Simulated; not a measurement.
A series of calculations on SiN$_{2}$H$_{6}$O$_{2}$

**1. Relaxation**

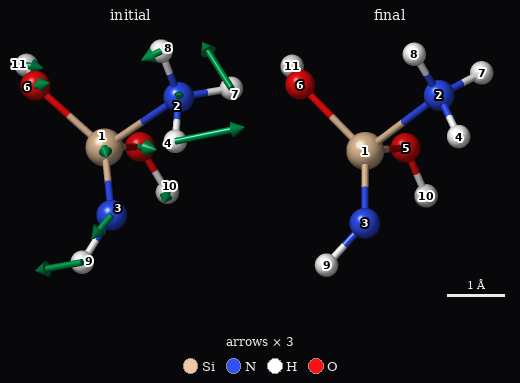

The structure of SiN$_{2}$H$_{6}$O$_{2}$ (started from a transition state, displaced along its imaginary mode) before (left) and after (right) a relaxation, at one scale. The green arrows give the displacements, 3 times their true length.

Style: ball-and-stick. Shown from a free direction.

These are results of RKS PBE0-D4/def2-TZVP, not measurements.

Input file:
```yaml
crystal:
  periodic: [false, false, false]
  atoms:
    - {symbol: Si, position_ang: [-0.533067, -0.111818, 0.031452]}
    - {symbol: N, position_ang: [1.325811, 0.413634, 0.181914]}
    - {symbol: N, position_ang: [-0.037199, -1.523127, 0.610041]}
    - {symbol: H, position_ang: [1.422320, -0.449922, 0.501957]}
    - {symbol: O, position_ang: [-0.955175, 0.191242, -1.544728]}
    - {symbol: O, position_ang: [-1.338770, 1.065650, 0.855818]}
    - {symbol: H, position_ang: [1.863889, 0.583240, -0.663382]}
    - {symbol: H, position_ang: [1.543705, 1.121542, 0.875620]}
    - {symbol: H, position_ang: [-0.530554, -2.323493, 0.922217]}
    - {symbol: H, position_ang: [-0.846431, -0.585317, -2.097700]}
    - {symbol: H, position_ang: [-1.914327, 1.618368, 0.326689]}
basis:
  gaussian: {orbitals: def2-TZVP}
hamiltonian: {xc: pbe0, dispersion: d4}
relax: {f_tol: 0.005, max_steps: 200}
```

Launched with:
```bash
dft run in.yaml --threads 8 --pin off --events-out ev --progress --plain --max-ram 19148MiB
```

Q: Summarise the run.

A: After 13 accepted moves (15 points after the start) the energy has fallen by 47.0 kJ/mol. Largest force component: 6.1 eV/Å at the start, 0.0028 eV/Å at the end. The line search rejected the trial steps at points 6, 8 of the run, counted from 0. H4 moves most after the best rigid fit: 0.43 Å. Largest moves by element: H 0.43 Å, N 0.19 Å, O 0.15 Å, Si 0.09 Å. Among the contacts that change: N2–H4 0.926 → 1.019 Å, N3–H9 0.991 → 1.005 Å, Si1–N2 1.938 → 1.924 Å, Si1–N3 1.604 → 1.599 Å. Bond angles that change, for instance: Si1–N2–H4 82.8° → 100.7°, N2–Si1–N3 85.1° → 95.9°, N2–Si1–O5 105.6° → 99.4°. The run took 34 s on 8 threads of Arm Neoverse V1 (shared host).

**2. Relaxation**

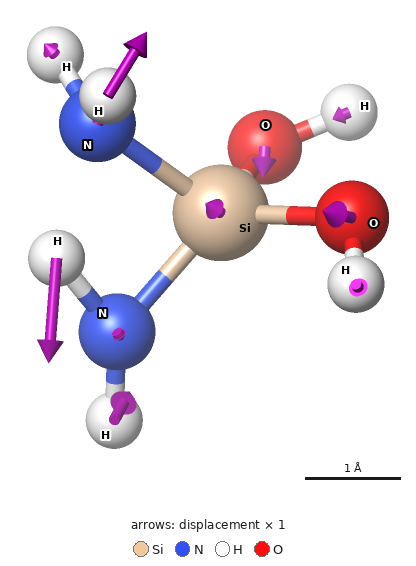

A relaxation of SiN2H6O2 (started from a transition state, displaced along its imaginary mode). The starting structure is drawn; purple arrows show the displacements, at their true length. The two geometries are superimposed by the best rigid fit.

Style: ball-and-stick. Shown at a tilt.

These are results of RKS PBE0-D4/def2-TZVP, not measurements.

Input
```yaml
crystal:
  periodic: [false, false, false]
  atoms:
    - {symbol: Si, position_ang: [-0.404150, 0.041020, -0.007151]}
    - {symbol: N, position_ang: [1.315125, 0.495272, 0.142520]}
    - {symbol: N, position_ang: [0.092573, -1.426439, 0.596998]}
    - {symbol: H, position_ang: [1.060593, -0.913249, 0.622299]}
    - {symbol: O, position_ang: [-0.970335, 0.178148, -1.545949]}
    - {symbol: O, position_ang: [-1.359491, 1.044931, 0.864089]}
    - {symbol: H, position_ang: [1.861147, 0.643461, -0.689807]}
    - {symbol: H, position_ang: [1.558590, 1.171350, 0.850980]}
    - {symbol: H, position_ang: [-0.388830, -2.257251, 0.932502]}
    - {symbol: H, position_ang: [-0.834799, -0.588656, -2.104734]}
    - {symbol: H, position_ang: [-1.930222, 1.611413, 0.338153]}
basis:
  gaussian: {orbitals: def2-TZVP}
hamiltonian: {xc: pbe0, dispersion: d4}
relax: {f_tol: 0.005, max_steps: 200}
```

Run as
```bash
dft run in.yaml --threads 8 --pin off --events-out ev --progress --plain --max-ram 19148MiB
```

### Describe the change and its energy.

The largest move after the best rigid fit is that of H4, 1.12 Å. Largest moves by element: H 1.12 Å, O 0.50 Å, N 0.44 Å, Si 0.27 Å. Among the contacts that change: N2–H4 1.510 → 3.023 Å, Si1–H4 1.858 → 2.392 Å, N3–H4 1.096 → 1.004 Å, Si1–N2 1.785 → 1.699 Å. Bond angles that change, for instance: Si1–N3–H4 81.9° → 122.6°, H4–N3–H9 142.5° → 113.6°, N2–Si1–N3 84.6° → 112.2°. Among other motions, groups turn about Si1–O5 by about 60°, Si1–N3 by about 35°, Si1–N2 by about 30°. Over 14 accepted moves (16 points after the start) the energy falls by 1.592 eV. Largest force component: 2.3 eV/Å at the start, 0.0022 eV/Å at the end. The line search rejected the trial steps at points 11, 13 of the run, counted from 0. The run took 33 s on 8 threads of Arm Neoverse V1, on a shared host.

**3. Reaction**

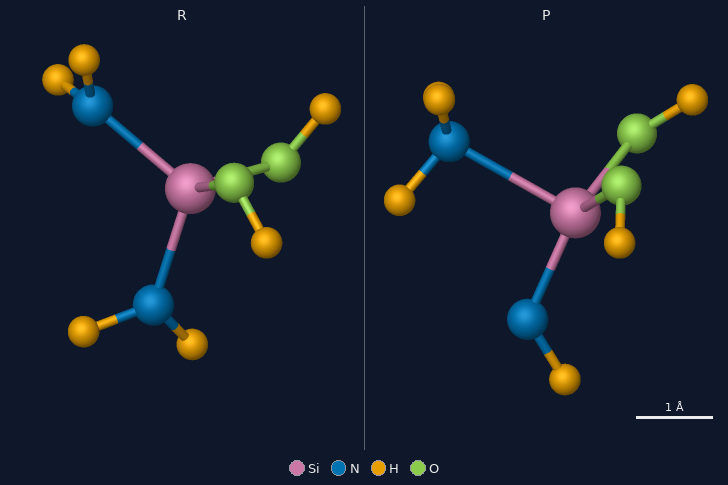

Reactant (R) and product (P) of one elementary step of SiN$_{2}$H$_{6}$O$_{2}$. Style: ball-and-stick. Shown face on.

Stationary points at PBE0-D4/def2-TZVP, single-point energies with CCSD(T)/CBS, CAM-B3LYP-D4, PBE-QIDH, BHLYP-D4 (def2-TZVPP where no basis is named). The energies are electronic, without zero-point or thermal terms, and both ends are the minima reached downhill from the saddle, with any fragments still in contact. CCSD(T)/CBS stands for a frozen-core estimate: MP2 correlation extrapolated from def2-TZVPP and def2-QZVPP, CCSD(T) minus MP2 from the smaller set.

### Predict the saddle point between them and the barrier.

From R over the saddle to P, a bond forms: H–N (3.02 → 1.21 → 1.02 Å). A bond breaks: H–N (1.00 → 1.45 → 2.37 Å). The saddle has one imaginary mode, 1258i cm⁻¹. With CCSD(T)/CBS the barrier is 2.26 eV from R and 0.40 eV from P, and P lies 1.87 eV above R.

```
       level  barrier from R (eV)  barrier from P (eV)  P less R (eV)
 CCSD(T)/CBS                 2.26                 0.40           1.87
CAM-B3LYP-D4                 2.30                 0.35           1.95
    PBE-QIDH                 2.25                 0.33           1.93
    BHLYP-D4                 2.47                 0.44           2.03
```

Against CCSD(T)/CBS, PBE-QIDH comes closest on the barrier from R (−0.01 eV) and BHLYP-D4 misses most (+0.20 eV).

The saddle point in the same view, with dashed sticks for the bonds that form or break:

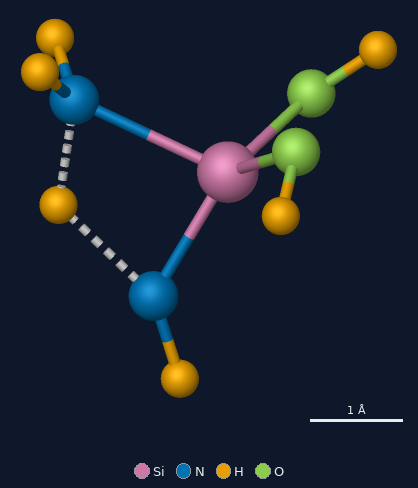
